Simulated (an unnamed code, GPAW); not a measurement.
# A 3-layer slab of V(100): converging a work function, part 2 of 3

Aim: the settings at which the work function of a 3-layer slab of V(100) stops moving.

GPAW 26.7.0 and the unnamed code; unnamed-code plane waves; slab in vacuum with a dipole correction, relaxation (the session's first sound run).

So far, upper work function (eV): step 2 (relaxing the atoms) 3.72.

## (3) The slab's potential

The work function is the vacuum plateau of the electrostatic potential less the Fermi level; a dipole layer lets the two faces have plateaus of their own.

This step: GPAW, PAW setups; slab in vacuum (GPAW 26.7.0).

Contents of run.py:

```python
import json
import numpy as np
from ase import Atoms
from gpaw import GPAW, PW

slab = Atoms(
    ['V', 'V', 'V'],
    positions=[
        [0.00000, 0.00000, 7.00000],
        [1.51000, 1.51000, 8.29897],
        [-0.00000, 0.00000, 9.59807]],
    cell=[[3.02, 0.0, 0.0], [0.0, 3.02, 0.0], [0.0, 0.0, 17.02]],
    pbc=[True, True, False])

slab.calc = GPAW(mode=PW(400), xc='PBE', kpts={'size': (10, 10, 1), 'gamma': True},
                 occupations={'name': 'fermi-dirac', 'width': 0.1}, nbands='140%',
                 convergence={'density': 1e-05}, maxiter=200,
                 poissonsolver={'dipolelayer': 'xy'},
                 symmetry={'tolerance': 1e-3}, txt='slab.txt')
result = {}
energy = slab.get_potential_energy()
fermi = slab.calc.get_fermi_level()
v = slab.calc.get_electrostatic_potential().mean((0, 1)) - fermi
n = slab.calc.get_pseudo_density().mean((0, 1))
L = slab.cell[2, 2]
z = np.arange(len(v)) * L / len(v)
low, high = slab.positions[:, 2].min(), slab.positions[:, 2].max()
below, above = np.interp([low - 4.8, high + 4.8], z, v)
slopes = [np.interp(x, z, np.gradient(v, z)) for x in (low - 4.8, high + 4.8)]
eps = np.array([[slab.calc.get_eigenvalues(k, s) for k in range(len(slab.calc.get_ibz_k_points()))]
                for s in range(slab.calc.get_number_of_spins())]) - fermi
top, bottom = eps[eps < 0].max(), eps[eps > 0].min()
dipole = slab.get_dipole_moment()[2]
print(f'energy {energy:.4f} eV, Fermi level {fermi:.4f} eV, dipole {dipole:.5f} e A')
print(f'potential 4.8 A off the faces, from the Fermi level: lower {below:.4f} eV, upper {above:.4f} eV')
print(f'slope of the potential there: lower {slopes[0]:.5f}, upper {slopes[1]:.5f} eV/A')
print(f'nearest levels on the mesh: {top:.4f} and {bottom:.4f} eV')
print('magnetic moment', round(slab.get_magnetic_moment(), 3))
result.update(energy=energy, fermi=fermi, dipole=dipole, below=below, above=above, slopes=slopes, edges=[top, bottom],
              z=z.tolist(), v=v.tolist(), n=n.tolist(), positions=slab.positions.tolist(),
              forces=slab.get_forces(apply_constraint=False).tolist(), moments=slab.get_magnetic_moments().tolist())
json.dump(result, open('result.json', 'w'))
```

The run is started by

```
OMP_NUM_THREADS=1 OPENBLAS_NUM_THREADS=1 python run.py
```

Output:

```text
energy -22.7194 eV, Fermi level -0.0172 eV, dipole -0.00001 e A
potential 4.8 A off the faces, from the Fermi level: lower 3.7086 eV, upper 3.7087 eV
slope of the potential there: lower -0.00206, upper 0.00210 eV/A
nearest levels on the mesh: -0.0018 and 0.0397 eV
magnetic moment 0.0
```

Numbers from this step:

```
dipole along the normal                    : -9.07e-6 e·Å
levels nearest the Fermi level on the mesh : -0.001804, 0.03967 eV from the Fermi level
upper work function                        : 3.709 eV
lower work function                        : 3.709 eV
```

Electrostatic potential energy of an electron (without an applied field's), less the Fermi level, planar mean against z:

| z (Å) | electrostatic potential energy of an electron (without an applied field's), less the Fermi level, planar mean (eV) |
| --- | --- |
| 0 | 3.71 |
| 1 | 3.71 |
| 2 | 3.71 |
| 3 | 3.70 |
| 4 | 3.66 |
| 5 | 3.30 |
| 6 | 0.288 |
| 7 | -13.9 |
| 8 | -11.6 |
| 9 | -8.85 |
| 10 | -7.98 |
| 11 | 2.24 |
| 12 | 3.54 |
| 13 | 3.69 |
| 14 | 3.71 |
| 15 | 3.71 |
| 16 | 3.71 |

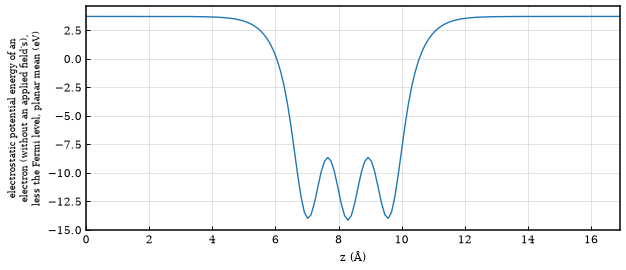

Electrostatic potential energy of an electron (without an applied field's), less the Fermi level, planar mean against z.

The pseudo valence density, planar mean oscillates, so the rows of the table below give means over windows of 2 Å about each position, cut where the curve ends. Its maxima inside the range that stand out by 2 % of the span (Å: e/Å³): 7.0: 1.70, 8.3: 1.75, 9.6: 1.70. Its minima: 7.7: 0.552, 8.9: 0.553.

The pseudo valence density, planar mean by z; means over each step:

| z (Å) | pseudo valence density, planar mean (e/Å³) |
| --- | --- |
| 2 | 3.3e-5 |
| 4 | 0.00250 |
| 6 | 0.363 |
| 8 | 1.08 |
| 10 | 0.685 |
| 12 | 0.00872 |
| 14 | 1.2e-4 |

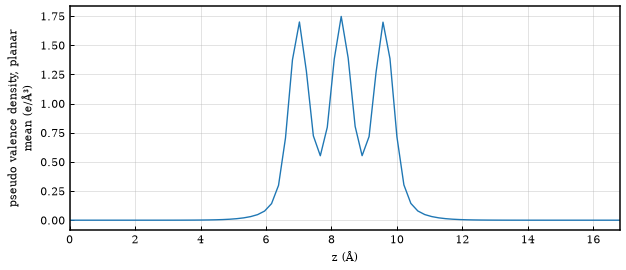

Pseudo valence density, planar mean against z.

Force by atom:

| atom | x (eV/Å) | y (eV/Å) | z (eV/Å) | size |
| --- | --- | --- | --- | --- |
| V1 | 0.000 | 0.000 | -0.125 | 0.125 |
| V2 | 0.000 | 0.000 | 0.001 | 0.001 |
| V3 | 0.000 | 0.000 | 0.124 | 0.124 |

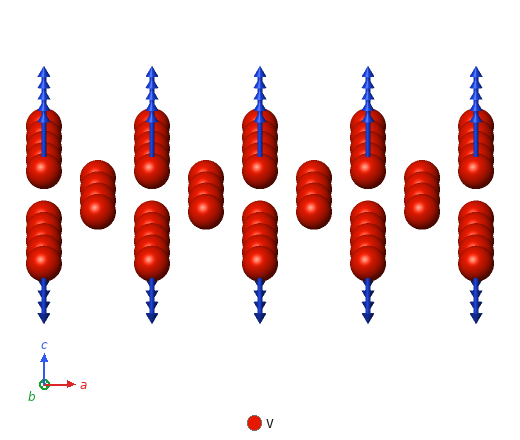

Force as arrows, the longest 0.125 eV/Å. 4×4×1 cells are drawn. Some periodic images of atoms are drawn too.

The potential is flat to 0.002 eV/Å where it is read, so the vacuum is wide enough. The geometry is the other program's minimum; here the largest force on a free atom is 0.12 eV/Å.

## (4) Cutoff 200

The cutoff limits how sharply the smooth valence waves can vary, which tells mostly near the atoms.

Edit run.py of step 3 so:

```diff
@@ -14,3 +14,3 @@
 
-slab.calc = GPAW(mode=PW(400), xc='PBE', kpts={'size': (10, 10, 1), 'gamma': True},
+slab.calc = GPAW(mode=PW(200), xc='PBE', kpts={'size': (10, 10, 1), 'gamma': True},
                  occupations={'name': 'fermi-dirac', 'width': 0.1}, nbands='140%',
```

Output:

```text
energy -21.2593 eV, Fermi level -0.0143 eV, dipole -0.00008 e A
potential 4.8 A off the faces, from the Fermi level: lower 3.7275 eV, upper 3.7235 eV
slope of the potential there: lower -0.00372, upper 0.00351 eV/A
nearest levels on the mesh: -0.0023 and 0.0036 eV
magnetic moment 0.0
```

The run finished. A setting was moved off its sound value on purpose, so it serves as a test and not as the result.

The fault put into the input: a cutoff under that of the base run: the energy of the cell lies 1.5 eV from the base value (ecut = 200).

Side by side:

| quantity | this run | sound run | difference |
| --- | --- | --- | --- |
| upper work function (eV) | 3.7235 | 3.7087 | 0.0148 |
| lower work function (eV) | 3.7275 | 3.7086 | 0.0190 |

## (5) Cutoff 300

The cutoff limits how sharply the smooth valence waves can vary, which tells mostly near the atoms.

Edit run.py of step 4 so:

```diff
@@ -14,3 +14,3 @@
 
-slab.calc = GPAW(mode=PW(200), xc='PBE', kpts={'size': (10, 10, 1), 'gamma': True},
+slab.calc = GPAW(mode=PW(300), xc='PBE', kpts={'size': (10, 10, 1), 'gamma': True},
                  occupations={'name': 'fermi-dirac', 'width': 0.1}, nbands='140%',
```

Output:

```text
energy -22.4821 eV, Fermi level -0.0167 eV, dipole 0.00000 e A
potential 4.8 A off the faces, from the Fermi level: lower 3.7124 eV, upper 3.7131 eV
slope of the potential there: lower -0.00207, upper 0.00228 eV/A
nearest levels on the mesh: -0.0003 and 0.0385 eV
magnetic moment 0.0
```

The run finished. A setting was moved off its sound value on purpose, so it serves as a test and not as the result.

The fault put into the input: a cutoff under that of the base run: the energy of the cell lies 0.24 eV from the base value (ecut = 300).

The two runs compared:

| quantity | this run | sound run | difference |
| --- | --- | --- | --- |
| upper work function (eV) | 3.7131 | 3.7087 | 0.00446 |
| lower work function (eV) | 3.7124 | 3.7086 | 0.00385 |

## (6) Cutoff 700: ecut = 700

The cutoff limits how sharply the smooth valence waves can vary, which tells mostly near the atoms.

Edit run.py of step 5 so:

```diff
@@ -14,3 +14,3 @@
 
-slab.calc = GPAW(mode=PW(300), xc='PBE', kpts={'size': (10, 10, 1), 'gamma': True},
+slab.calc = GPAW(mode=PW(700), xc='PBE', kpts={'size': (10, 10, 1), 'gamma': True},
                  occupations={'name': 'fermi-dirac', 'width': 0.1}, nbands='140%',
```

Output:

```text
energy -22.7728 eV, Fermi level -0.0173 eV, dipole -0.00001 e A
potential 4.8 A off the faces, from the Fermi level: lower 3.7077 eV, upper 3.7078 eV
slope of the potential there: lower -0.00205, upper 0.00208 eV/A
nearest levels on the mesh: -0.0016 and 0.0392 eV
magnetic moment 0.0
```

This step gave:

| Quantity | Value |
| --- | --- |
| dipole along the normal | -5.77e-6 e·Å |
| levels nearest the Fermi level on the mesh | -0.001620, 0.03922 eV from the Fermi level |
| upper work function | 3.708 eV |
| lower work function | 3.708 eV |

Table of electrostatic potential energy of an electron (without an applied field's), less the Fermi level, planar mean by z:

| z (Å) | electrostatic potential energy of an electron (without an applied field's), less the Fermi level, planar mean (eV) |
| --- | --- |
| 0 | 3.71 |
| 1 | 3.71 |
| 2 | 3.71 |
| 3 | 3.70 |
| 4 | 3.66 |
| 5 | 3.30 |
| 6 | 0.308 |
| 7 | -13.9 |
| 8 | -11.6 |
| 9 | -8.78 |
| 10 | -7.98 |
| 11 | 2.24 |
| 12 | 3.54 |
| 13 | 3.69 |
| 14 | 3.71 |
| 15 | 3.71 |
| 16 | 3.71 |

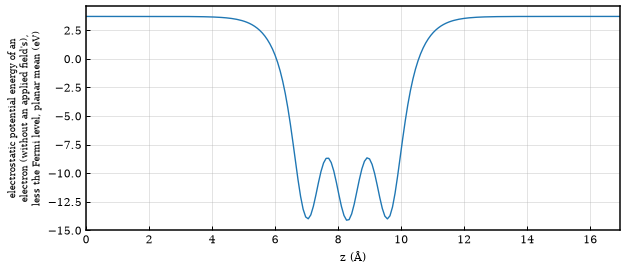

Electrostatic potential energy of an electron (without an applied field's), less the Fermi level, planar mean against z.

The pseudo valence density, planar mean oscillates, so the rows of the table below give means over windows of 1 Å about each position, cut where the curve ends. Its maxima inside the range that stand out by 2 % of the span (Å: e/Å³): 7.0: 1.69, 8.3: 1.74, 9.6: 1.69. Its minima: 7.6: 0.553, 8.9: 0.559.

The pseudo valence density, planar mean by z; means over each step:

| z (Å) | pseudo valence density, planar mean (e/Å³) |
| --- | --- |
| 3 | 1.7e-4 |
| 4 | 0.00150 |
| 5 | 0.0124 |
| 6 | 0.141 |
| 7 | 1.17 |
| 8 | 1.12 |
| 9 | 0.941 |
| 10 | 0.832 |
| 11 | 0.0450 |
| 12 | 0.00536 |
| 13 | 6.3e-4 |
| 14 | 7.2e-5 |

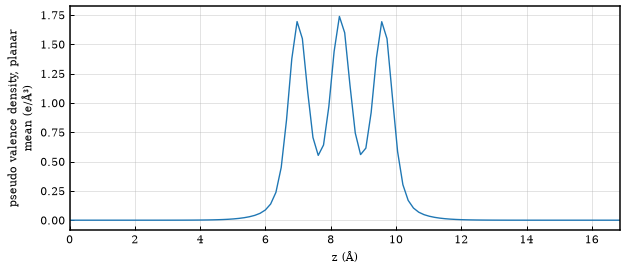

Pseudo valence density, planar mean against z.

Force by atom:

| atom | x (eV/Å) | y (eV/Å) | z (eV/Å) | size |
| --- | --- | --- | --- | --- |
| V1 | 0.000 | 0.000 | -0.123 | 0.123 |
| V2 | 0.000 | 0.000 | 0.001 | 0.001 |
| V3 | 0.000 | 0.000 | 0.122 | 0.122 |

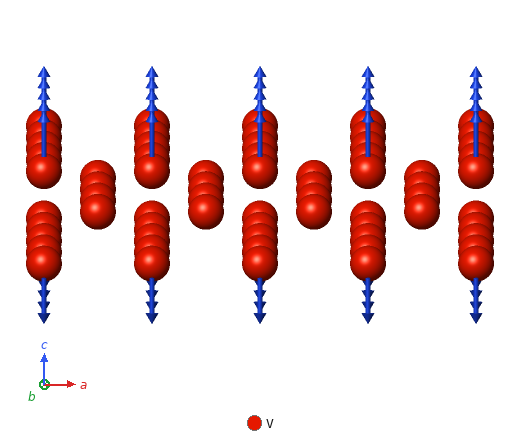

Force as arrows, the longest 0.123 eV/Å. 4×4×1 cells are drawn. Some periodic images of atoms are drawn too.

The upper face's work function is 3.708 eV, against 3.709 eV in the first plane-wave PBE run at this geometry.

## (7) K mesh 3×3

The mesh in the plane samples the bands: a metal's Fermi level needs it dense, and band edges must lie on it.

Edit run.py of step 6 so:

```diff
@@ -14,3 +14,3 @@
 
-slab.calc = GPAW(mode=PW(700), xc='PBE', kpts={'size': (10, 10, 1), 'gamma': True},
+slab.calc = GPAW(mode=PW(400), xc='PBE', kpts={'size': (3, 3, 1), 'gamma': True},
                  occupations={'name': 'fermi-dirac', 'width': 0.1}, nbands='140%',
```

Output:

```text
energy -22.6429 eV, Fermi level -0.1808 eV, dipole -0.00001 e A
potential 4.8 A off the faces, from the Fermi level: lower 3.9727 eV, upper 3.9729 eV
slope of the potential there: lower -0.00268, upper 0.00273 eV/A
nearest levels on the mesh: -0.0602 and 0.1670 eV
magnetic moment 0.0
```

The run finished with changed settings (kpts = [3, 3]); it serves as a test.

The two runs compared:

| quantity | this run | sound run | difference |
| --- | --- | --- | --- |
| upper work function (eV) | 3.9729 | 3.7087 | 0.264 |
| lower work function (eV) | 3.9727 | 3.7086 | 0.264 |

The two runs differ clearly in the upper work function: 3.97 eV against 3.71 eV.

## (8) K mesh 6×6

The mesh in the plane samples the bands: a metal's Fermi level needs it dense, and band edges must lie on it.

Edit run.py of step 7 so:

```diff
@@ -14,3 +14,3 @@
 
-slab.calc = GPAW(mode=PW(400), xc='PBE', kpts={'size': (3, 3, 1), 'gamma': True},
+slab.calc = GPAW(mode=PW(400), xc='PBE', kpts={'size': (6, 6, 1), 'gamma': True},
                  occupations={'name': 'fermi-dirac', 'width': 0.1}, nbands='140%',
```

Output:

```text
energy -22.7363 eV, Fermi level -0.0169 eV, dipole -0.00000 e A
potential 4.8 A off the faces, from the Fermi level: lower 3.7042 eV, upper 3.7042 eV
slope of the potential there: lower -0.00205, upper 0.00209 eV/A
nearest levels on the mesh: -0.0589 and 0.0370 eV
magnetic moment 0.0
```

The run finished with changed settings (kpts = [6, 6]); it serves as a test.

The two runs compared:

| quantity | this run | sound run | difference |
| --- | --- | --- | --- |
| upper work function (eV) | 3.7042 | 3.7087 | -0.00446 |
| lower work function (eV) | 3.7042 | 3.7086 | -0.00433 |

## (9) K mesh 15×15: kpts = [15, 15]

The mesh in the plane samples the bands: a metal's Fermi level needs it dense, and band edges must lie on it.

Edit run.py of step 8 so:

```diff
@@ -14,3 +14,3 @@
 
-slab.calc = GPAW(mode=PW(400), xc='PBE', kpts={'size': (6, 6, 1), 'gamma': True},
+slab.calc = GPAW(mode=PW(400), xc='PBE', kpts={'size': (15, 15, 1), 'gamma': True},
                  occupations={'name': 'fermi-dirac', 'width': 0.1}, nbands='140%',
```

Output:

```text
energy -22.7201 eV, Fermi level -0.0218 eV, dipole -0.00001 e A
potential 4.8 A off the faces, from the Fermi level: lower 3.7131 eV, upper 3.7132 eV
slope of the potential there: lower -0.00207, upper 0.00211 eV/A
nearest levels on the mesh: -0.0263 and 0.0031 eV
magnetic moment 0.0
```

Numbers from this step:

```
dipole along the normal                    : -7.71e-6 e·Å
levels nearest the Fermi level on the mesh : -0.02627, 0.003080 eV from the Fermi level
upper work function                        : 3.713 eV
lower work function                        : 3.713 eV
```

Electrostatic potential energy of an electron (without an applied field's), less the Fermi level, planar mean against z:

| z (Å) | electrostatic potential energy of an electron (without an applied field's), less the Fermi level, planar mean (eV) |
| --- | --- |
| 0 | 3.71 |
| 2 | 3.71 |
| 4 | 3.67 |
| 6 | 0.292 |
| 8 | -11.6 |
| 10 | -7.97 |
| 12 | 3.54 |
| 14 | 3.71 |
| 16 | 3.71 |

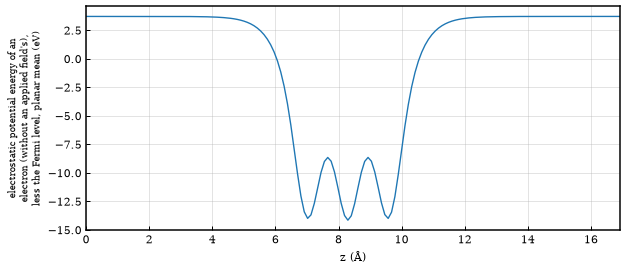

Electrostatic potential energy of an electron (without an applied field's), less the Fermi level, planar mean, plotted against z.

The upper face's work function is 3.713 eV, against 3.709 eV in the first plane-wave PBE run at this geometry.

## (10) Scheme Fermi-Dirac, smearing 0.3

Smearing changes the occupations near the Fermi level, and with them the level itself. Smearing helps the SCF of a metal converge, but it blurs occupations at band edges near the Fermi level.

Edit run.py of step 9 so:

```diff
@@ -14,4 +14,4 @@
 
-slab.calc = GPAW(mode=PW(400), xc='PBE', kpts={'size': (15, 15, 1), 'gamma': True},
-                 occupations={'name': 'fermi-dirac', 'width': 0.1}, nbands='140%',
+slab.calc = GPAW(mode=PW(400), xc='PBE', kpts={'size': (10, 10, 1), 'gamma': True},
+                 occupations={'name': 'fermi-dirac', 'width': 0.3}, nbands='140%',
                  convergence={'density': 1e-05}, maxiter=200,
```

Output:

```text
energy -22.6570 eV, Fermi level -0.0841 eV, dipole -0.00001 e A
potential 4.8 A off the faces, from the Fermi level: lower 3.8153 eV, upper 3.8154 eV
slope of the potential there: lower -0.00264, upper 0.00268 eV/A
nearest levels on the mesh: -0.0016 and 0.0188 eV
magnetic moment 0.0
```

Numbers from this step:

| Quantity | Value |
| --- | --- |
| dipole along the normal | -1.01e-5 e·Å |
| levels nearest the Fermi level on the mesh | -0.001631, 0.01883 eV from the Fermi level |
| upper work function | 3.815 eV |
| lower work function | 3.815 eV |

[end of part 2 of 3]

[Logs are printed without paths, hosts, clocks, repeated set-up lines and the standing remarks that a program may print on its own settings, such as how far it seeks lower states.]

[Hosts, paths, dates, database ids (printed as entryN), source tags and the programs' standing remarks are cut or masked in the printed files.]
